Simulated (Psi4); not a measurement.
## AlH: excited-state calculation

- system: AlH, SMILES [AlH]
- method: TDDFT (PBE)/def2-TZVP, RKS (Psi4 1.11)

The geometry comes from this level: PBE0-D4/def2-TZVP.

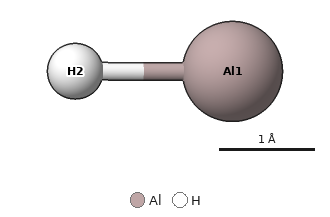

The structure (ball-and-stick view, seen on its broad side; atoms are numbered from 1 in the order of the input). Sticks mark near contacts.

The input (alh.inp)
```python
memory 1600 mb

molecule m {
  0 1
  Al     0.000000     0.000000    -0.025640
  H      0.000000     0.000000     1.639110
  symmetry c1
}

set basis def2-TZVP
set puream true
set scf_type pk
set dft_radial_points 99
set dft_spherical_points 590
set save_jk true

from psi4.driver.procrouting.response.scf_response import tdscf_excitations
e_tot, wfn = energy("pbe", return_wfn=True)
states = tdscf_excitations(wfn, states=1, tda=False)
print_variables()
```

Run on 1 thread of Intel Xeon @ 2.70GHz, 189 GiB of memory available, shared host.

Launched with:
```bash
psi4 -i alh.inp -o alh.out -n 1
```

What the program printed
```
Psi4 1.11 release

   => Loading Basis Set <=

    Name: DEF2-TZVP
    Role: ORBITAL
    Keyword: BASIS

         ---------------------------------------------------------
                                   SCF
                              RKS Reference
                        1 Threads,   1525 MiB Core
         ---------------------------------------------------------

  ==> Geometry <==

    Molecular point group: c1
    Full point group: C_inf_v

    Geometry (in Angstrom), charge = 0, multiplicity = 1:

       Center              X                  Y                   Z               Mass
    ------------   -----------------  -----------------  -----------------  -----------------
         AL           0.000000000000     0.000000000000    -0.059943368082    26.981538530000
         H            0.000000000000     0.000000000000     1.604806631918     1.007825032230

  Running in c1 symmetry.

  Rotational constants: A = ************  B =      6.26094  C =      6.26094 [cm^-1]
  Rotational constants: A = ************  B = 187698.29354  C = 187698.29354 [MHz]
  Nuclear repulsion =    4.132334427817990

  Charge       = 0
  Multiplicity = 1
  Electrons    = 14
  Nalpha       = 7
  Nbeta        = 7

  ==> Algorithm <==

  SCF Algorithm Type is PK.
  DIIS enabled.
  MOM disabled.
  Fractional occupation disabled.
  Guess Type is SAD.
  Energy threshold   = 1.00e-06
  Density threshold  = 1.00e-06
  Integral threshold = 1.00e-12

  ==> Primary Basis <==

  Basis Set: DEF2-TZVP
    Blend: DEF2-TZVP
    Number of shells: 17
    Number of basis functions: 43
    Number of Cartesian functions: 48
    Spherical Harmonics?: true
    Max angular momentum: 3

  ==> DFT Potential <==

   => LibXC <=

    Version 7.1.2

   => Composite Functional: PBE <=

    PBE GGA Exchange-Correlation Functional

    Deriv               =              1
    GGA                 =           TRUE
    Meta                =          FALSE

    Exchange Hybrid     =          FALSE
    MP2 Hybrid          =          FALSE

   => Exchange Functionals <=

    1.0000     XC_GGA_X_PBE

   => Correlation Functionals <=

    1.0000     XC_GGA_C_PBE

   => LibXC Density Thresholds  <==

    XC_GGA_C_PBE:  1.00E-12
    XC_GGA_X_PBE:  1.00E-15

   => Molecular Quadrature <=

    Radial Scheme          =       TREUTLER
    Pruning Scheme         =           NONE
    Nuclear Scheme         =       TREUTLER

    Blocking Scheme        =         OCTREE
    BS radius alpha        =              1
    Pruning alpha          =              1
    Radial Points          =             99
    Spherical Points       =            590
    Total Points           =         110874
    Total Blocks           =            893
    Max Points             =            256
    Max Functions          =             43
    Weights Tolerance      =       1.00E-15

  ==> Integral Setup <==

  Using in-core PK algorithm.
   Calculation information:
      Number of atoms:                   2
      Number of AO shells:              17
      Number of primitives:             33
      Number of atomic orbitals:        48
      Number of basis functions:        43

      Integral cutoff                 1.00e-12
      Number of threads:                 1

  Performing in-core PK
  Using 895862 doubles for integral storage.
  We computed 11781 shell quartets total.
  Whereas there are 11781 unique shell quartets.

  ==> DiskJK: Disk-Based J/K Matrices <==

    J tasked:                  Yes
    K tasked:                   No
    wK tasked:                  No
    Memory [MiB]:             1016
    Schwarz Cutoff:          1E-12

  Cached 100.0% of DFT collocation blocks in 0.125 [GiB].

  Minimum eigenvalue in the overlap matrix is 1.6131310647E-02.
  Reciprocal condition number of the overlap matrix is 4.2463356920E-03.
    Using symmetric orthogonalization.

  ==> Pre-Iterations <==

  SCF Guess: Superposition of Atomic Densities via on-the-fly atomic UHF (no occupation information).

   -------------------------
    Irrep   Nso     Nmo
   -------------------------
     A         43      43
   -------------------------
    Total      43      43
   -------------------------

  ==> Iterations <==

                        Total Energy        Delta E     RMS |[F,P]|

   @RKS iter SAD:  -242.51533567969830   -2.42515e+02   0.00000e+00
   @RKS iter   1:  -242.80051124579035   -2.85176e-01   6.34763e-03 DIIS/ADIIS
   @RKS iter   2:  -242.81777900370065   -1.72678e-02   4.48030e-03 DIIS/ADIIS
   @RKS iter   3:  -242.83719557734420   -1.94166e-02   4.31173e-04 DIIS/ADIIS
   @RKS iter   4:  -242.83761729315901   -4.21716e-04   1.70198e-04 DIIS/ADIIS
   @RKS iter   5:  -242.83766348697532   -4.61938e-05   1.33099e-05 DIIS
   @RKS iter   6:  -242.83766381485469   -3.27879e-07   7.61607e-07 DIIS
  Energy and wave function converged.

  ==> Post-Iterations <==

   Electrons on quadrature grid:
      Ntotal   =   13.9999999924 ; deviation = -7.623e-09

    Orbital Energies [Eh]
    ---------------------

    Doubly Occupied:

       1A    -55.387726     2A     -3.942359     3A     -2.547904
       4A     -2.547904     5A     -2.538209     6A     -0.325741
       7A     -0.179895

    Virtual:

       8A     -0.093199     9A     -0.093199    10A      0.034130
      11A      0.110477    12A      0.129110    13A      0.129110
      14A      0.136317    15A      0.136317    16A      0.169877
      17A      0.187054    18A      0.187054    19A      0.273658
      20A      0.386001    21A      0.668757    22A      0.668757
      23A      0.679755    24A      0.679755    25A      0.687891
      26A      0.687891    27A      0.703901    28A      0.703901
      29A      0.704740    30A      0.704740    31A      0.778532
      32A      0.876869    33A      1.679820    34A      1.679820
      35A      1.817331    36A      1.817331    37A      1.831144
      38A      2.109480    39A      2.560200    40A      6.393330
      41A      8.959449    42A      8.959449    43A      9.034423

    Final Occupation by Irrep:
              A
    DOCC [     7 ]
    NA   [     7 ]
    NB   [     7 ]

  @RKS Final Energy:  -242.83766381485469

   => Energetics <=

    Nuclear Repulsion Energy =              4.1323344278179901
    One-Electron Energy =                -345.6581609228899765
    Two-Electron Energy =                 117.4840961807712318
    DFT Exchange-Correlation Energy =     -18.7959335005539145
    Empirical Dispersion Energy =           0.0000000000000000
    VV10 Nonlocal Energy =                  0.0000000000000000
    Total Energy =                       -242.8376638148546931

Computation Completed

Properties will be evaluated at   0.000000,   0.000000,   0.000000 [a0]

Properties computed using the SCF density matrix

 Multipole Moments:

 ------------------------------------------------------------------------------------
     Multipole            Electronic (a.u.)      Nuclear  (a.u.)        Total (a.u.)
 ------------------------------------------------------------------------------------

 L = 1.  Multiply by 2.5417464519 to convert [e a0] to [Debye]
 Dipole X            :         -0.0000000            0.0000000           -0.0000000
 Dipole Y            :          0.0000000            0.0000000            0.0000000
 Dipole Z            :         -1.6057864            1.5600499           -0.0457366
 Magnitude           :                                                    0.0457366

 ------------------------------------------------------------------------------------

	total time  =          3 seconds =       0.05 minutes

******************************************************************************************
**********                               WARNING                                **********
**********       The names of excited state variables changed between 1.5       **********
**********     and 1.6. For a quick solution, remove the symmetry specifier     **********
**********   from the variable name. For full details, see 'Notes on Psivars'   **********
**********                        in the documentation.                         **********
******************************************************************************************

         ---------------------------------------------------------
                         TDSCF excitation energies
         ---------------------------------------------------------

  ==> Options <==

     Residual threshold  : 1.0000e-04
     Initial guess       : denominators
     Reference           : RHF
     Solver type         : RPA (Hamiltonian)

  ==> Requested Excitations <==

      1 singlet states with A symmetry

  ==> Seeking the lowest 1 singlet states with A symmetry

                        Generalized Hamiltonian Solver

  ==> Options <==

    Max number of iterations        = 60
    Eigenvector tolerance           = 1.0000e-04
    Max number of expansion vectors = 200

  => Iterations <=
                              Max[D[value]]     Max[|R|]   # vectors
  HamiltonianSolver iter   1:   1.06341e-01  7.81451e-02      4
  HamiltonianSolver iter   2:   3.54743e-03  2.21333e-02      5
  HamiltonianSolver iter   3:   6.51832e-05  3.50442e-03      7
  HamiltonianSolver iter   4:   1.93765e-06  5.26943e-04      9
  HamiltonianSolver iter   5:   3.77494e-08  6.53161e-05     11      Converged

******************************************************************************************
**********                               WARNING                                **********
**********  Length-gauge rotatory strengths are **NOT** gauge-origin invariant  **********
******************************************************************************************

                                    Excitation Energy         Total Energy        Oscillator Strength             Rotatory Strength
     #   Sym: GS->ES (Trans)        au              eV              au          au (length)    au (velocity)    au (length)    au (velocity)
    ---- -------------------- --------------- --------------- --------------- --------------- --------------- --------------- ---------------
     1        A->A (1 A)       0.10273         2.79533        -242.73494       0.0421          0.0474          0.0000          0.0000

Contributing excitations and de-excitations
Only contributions with abs(coeff) > 1.00e-01 will be printed:

Excited State    1 (1 A):   0.10273 au   443.54 nm f = 0.0421
  Sums of squares: Xssq =  1.011274e+00; Yssq =  1.127423e-02; Xssq - Yssq =  1.000000e+00
      6a  ->   8a    -0.117491 ( 1.380%)
      7a  ->   8a     0.995220 (99.046%)

******************************************************************************************
**********                               WARNING                                **********
**********       The names of excited state variables changed between 1.5       **********
**********     and 1.6. For a quick solution, remove the symmetry specifier     **********
**********   from the variable name. For full details, see 'Notes on Psivars'   **********
**********                        in the documentation.                         **********
******************************************************************************************

  Variable Map:
  ----------------------------------------------------------------------------
  "CURRENT ENERGY"              =>    -242.837663814855
  "CURRENT REFERENCE ENERGY"    =>    -242.837663814855
  "DD SOLVATION ENERGY"         =>       0.000000000000
  "DFT FUNCTIONAL TOTAL ENERGY" =>    -242.837663814855
  "DFT TOTAL ENERGY"            =>    -242.837663814855
  "DFT VV10 ENERGY"             =>       0.000000000000
  "DFT XC ENERGY"               =>     -18.795933500554
  "GRID ELECTRONS ALPHA"        =>       6.999999996188
  "GRID ELECTRONS BETA"         =>       6.999999996188
  "GRID ELECTRONS TOTAL"        =>      13.999999992377
  "NUCLEAR REPULSION ENERGY"    =>       4.132334427818
  "ONE-ELECTRON ENERGY"         =>    -345.658160922890
  "PCM POLARIZATION ENERGY"     =>       0.000000000000
  "PE ENERGY"                   =>       0.000000000000
  "SCF ITERATION ENERGY"        =>    -242.837663814855
  "SCF ITERATIONS"              =>       6.000000000000
  "SCF TOTAL ENERGY"            =>    -242.837663814855
  "TWO-ELECTRON ENERGY"         =>     117.484096180771
  "XC GRID RADIAL POINTS"       =>      99.000000000000
  "XC GRID SPHERICAL POINTS"    =>     590.000000000000
  "XC GRID TOTAL POINTS"        =>  110874.000000000000

  Array Variable Map:
  ----------------------------------------------------------------------------
  "CURRENT DIPOLE"              =>      -0.000000000000 ... -0.045736550569 1 by 3
  "SCF DIPOLE"                  =>      -0.000000000000 ... -0.045736550569 1 by 3
  "SCF TOTAL ENERGIES"          =>    -242.515335679698 ... -242.837663814855 1 by 7

    Psi4 run time: 0:00:04.81
```

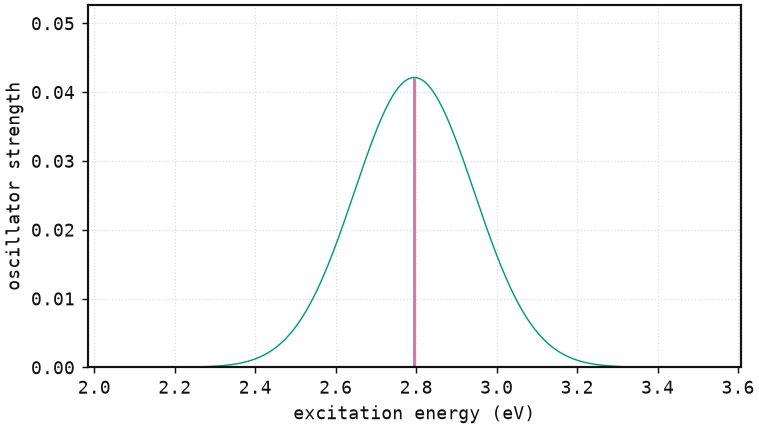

Computed excitations as sticks (degenerate states added up, dark ones marked on the axis), with a Gaussian envelope of 0.35 eV full width at half maximum, scaled to the tallest. Of the 1 states the lowest lies at 2.80 eV (f = 0.042); the strongest line is at 2.80 eV, or 444 nm (f = 0.042).

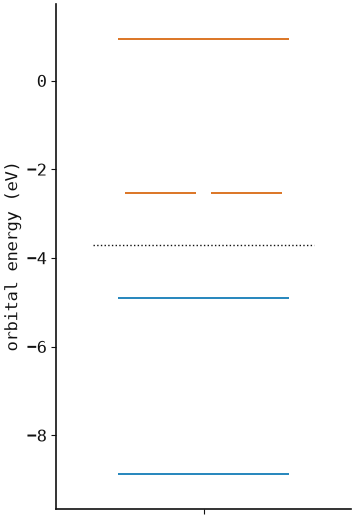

Orbital energies near the frontier; the dotted line parts filled from empty levels, and levels within 0.02 eV of each other stand side by side. Highest filled −4.90 eV, lowest empty −2.54 eV, 2.36 eV apart.

Results in brief

| quantity | value |
| --- | --- |
| outcome | converged |
| total energy | −242.837664 hartree |
| basis functions | 43 |
| HOMO | −4.90 eV |
| LUMO | −2.54 eV |
| dipole moment | 0.12 D |
| lowest excitation | 2.80 eV |
| wall time | 6.6 s |
| peak memory | 0.36 GiB |
